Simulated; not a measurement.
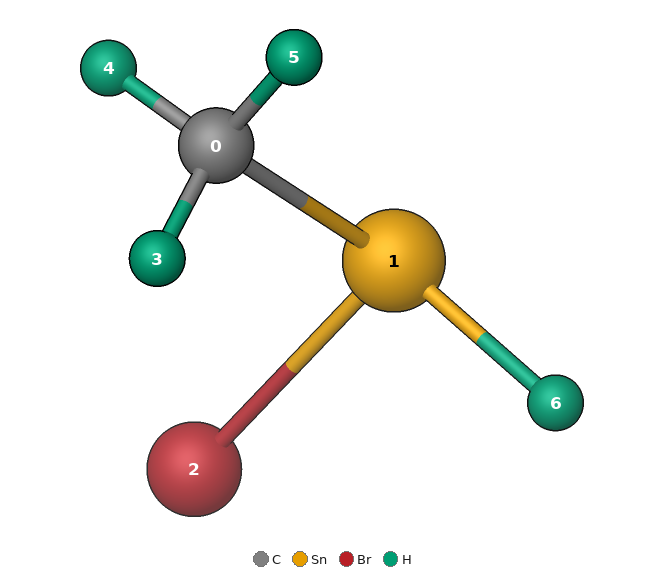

Starting geometry of the run. Atoms are numbered from 0, in the order of the input.

Input:

```yaml
crystal:
  periodic: [false, false, false]
  atoms:
    - {symbol: C, position_ang: [-0.807768, 0.563862, -0.181694]}
    - {symbol: Sn, position_ang: [0.586640, -1.074685, -0.300211]}
    - {symbol: Br, position_ang: [1.344594, -1.443979, 2.059853]}
    - {symbol: H, position_ang: [-0.282627, 1.407955, 0.267875]}
    - {symbol: H, position_ang: [-1.651497, 0.277137, 0.443078]}
    - {symbol: H, position_ang: [-1.152937, 0.826305, -1.181557]}
    - {symbol: H, position_ang: [2.024696, -0.624594, -1.153045]}
basis:
  gaussian: {orbitals: def2-SVP}
magnetization: {spin_polarized: true, initial_magnetization: 1}
hamiltonian: {xc: {name: PBE}}
md: {timestep: 0.5 fs, n_steps: 50, ensemble: nvt_langevin, temperature: 1500, initial_velocities: maxwell_boltzmann, friction: 0.01, seed: 898}
```

Command:

```sh
dft run in.yaml --threads 2 --pin off --events-out ev --progress --plain --max-ram 32768MiB --backend cpu
```

Result (its end):

```
mean field -76957.73974036 eV, -2828.1447716285 hartree, gradient 1.2e-5 eV, S^2 0.753612; 2 other end points of the search recorded, 0 dependent functions left out
the calculation of the forces begins
reference -76957.73977744 eV, -2828.1447729914 hartree; 34, 33 occupied and 58, 59 virtual orbitals, 1026 factors
md step    50: t =    25.00 fs  T =   880.6 K  F+E_penalty+E_count = -76957.73974036 eV  E_kin = 0.796765 eV  (43 SCF iters)
Total energy: -76957.73977744 eV, -2828.1447729914 hartree
Atom 0 at    -0.991404     0.934759    -0.279760 Å, force    -1.952593    -2.093733    -0.703371 eV/Å
Atom 1 at     0.558852    -1.112919    -0.306590 Å, force    -3.082216     0.650955     1.002461 eV/Å
Atom 2 at     1.501579    -1.460478     2.100417 Å, force    -0.441817    -0.020473     0.013023 eV/Å
Atom 3 at    -0.382659     1.716941     0.132799 Å, force     0.602222     0.855437     0.311135 eV/Å
Atom 4 at    -1.902424     0.661766     0.370550 Å, force     1.353453     0.146353    -0.309300 eV/Å
Atom 5 at    -1.478198     1.129510    -1.299455 Å, force     1.103465    -0.141239     0.763190 eV/Å
Atom 6 at     2.119881    -0.883934    -0.569150 Å, force     2.417486     0.602699    -1.077139 eV/Å
Dipole moment:    -0.285495     0.182672    -0.568653 e Å
```

Self-consistency was reached.

The run behind this (7 atoms in its input) took 90 s of wall time on 2 threads of AMD EPYC 7R13. The host was shared with other jobs. The program was a development build.
